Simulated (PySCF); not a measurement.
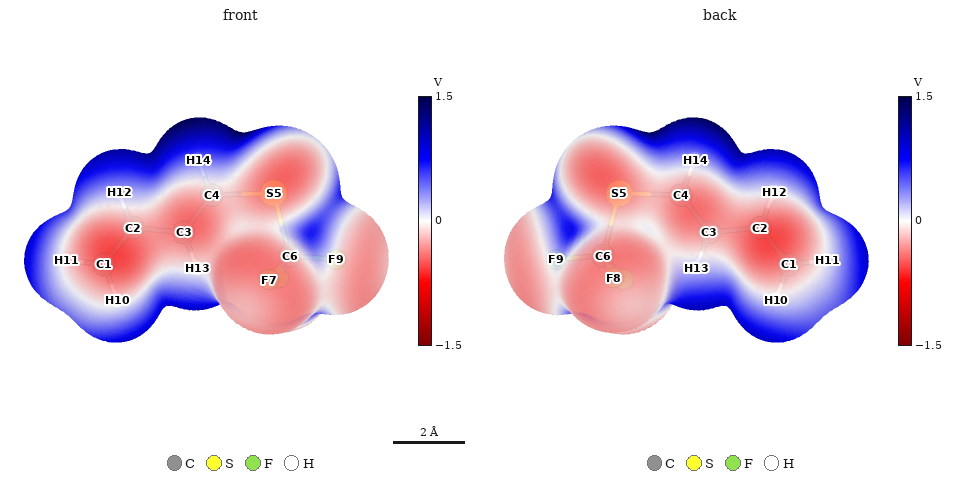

C5H5F3S (SMILES C=C/C=C/SC(F)(F)F). The molecular electrostatic potential painted on the density surface at 0.002 e/bohr³, seen from the front and from behind; the colour scale runs from red (negative) to blue (positive).

Geometry: GFN2-xTB.

The calculation used PySCF, PBE0/pcSseg-1, SCF density, gas phase, non-relativistic.

```
atom    x (Å)    y (Å)    z (Å)
   C  -0.0482  -0.7151   2.3767
   C  -0.7956  -0.6798   1.2778
   C  -0.2936  -0.2326  -0.0002
   C  -1.0632  -0.2015  -1.0869
   S  -0.6566   0.3082  -2.7190
   C   1.0356   0.9671  -2.5250
   F   1.1013   1.9509  -1.6260
   F   1.9159   0.0359  -2.1503
   F   1.4467   1.4583  -3.6888
   H   0.9842  -0.4078   2.3670
   H  -0.4421  -1.0502   3.3199
   H  -1.8309  -0.9909   1.3063
   H   0.7404   0.0766  -0.0162
   H  -2.0946  -0.5196  -1.0682
```

### Describe the electrostatic potential map.

The most negative region (about −0.5 V, or −12 kcal/mol for a unit charge) lies over the π face of C1 and C2, the most positive (about +1.4 V, or +32 kcal/mol for a unit charge) over S5 and H14.

### How polar is the molecule by this calculation?

Its dipole moment is 1.67 D.

The PBE0/pcSseg-1 NMR shielding run behind this (14 atoms in its input) took 21 s of wall time on one thread of AMD EPYC 9R45, with a peak memory of 0.88 GiB. The host was shared, so the time is rough.
